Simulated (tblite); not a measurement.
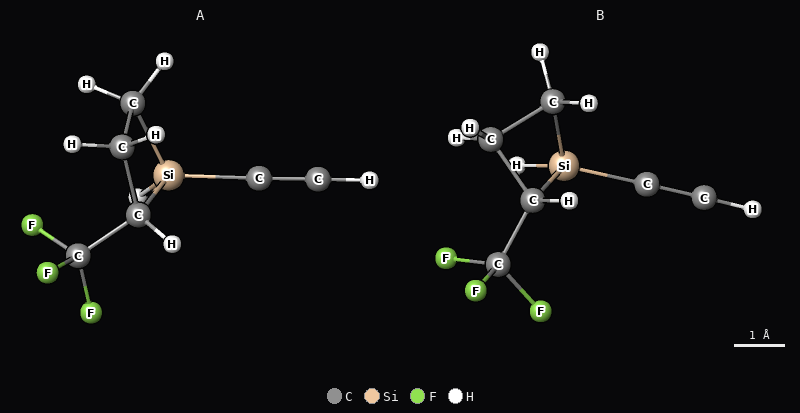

Two geometries of C₆H₇F₃Si, drawn at one scale. One is the start of a relaxation, the other its converged end. The picture is a ball-and-stick view, seen at a tilt.

All numbers below come from tblite 0.8.0, GFN2-xTB geometry optimisation, gas phase. 

> Which geometry has the lower energy?

Structure A is the relaxed one. The largest move after the best rigid fit is that of an H atom, 1.77 Å. By element the largest moves are H 1.77 Å, F 1.03 Å, C 0.78 Å, Si 0.25 Å. Near-neighbour distances that change, for instance: C–Si 1.769 → 1.846 Å, C–Si 1.867 → 1.930 Å, C–Si 1.852 → 1.914 Å, C–F 1.410 → 1.349 Å. Among the angles between lasting bonds that change: C–C–C 86.1° → 100.3°, H–C–H 116.8° → 108.2°, C–Si–C 67.9° → 76.2°. Groups turn about C–C by about 60°, C–C by about 60°, C–Si by about 50°. Over 135 geometry steps the energy falls by 123.7 kJ/mol.

Cost: the GFN2-xTB geometry optimisation behind this (17 atoms in its input) took 1.9 s on one thread of Arm Neoverse N1, with a peak memory of 0.18 GiB. The host was shared with other jobs, which can slow a run.
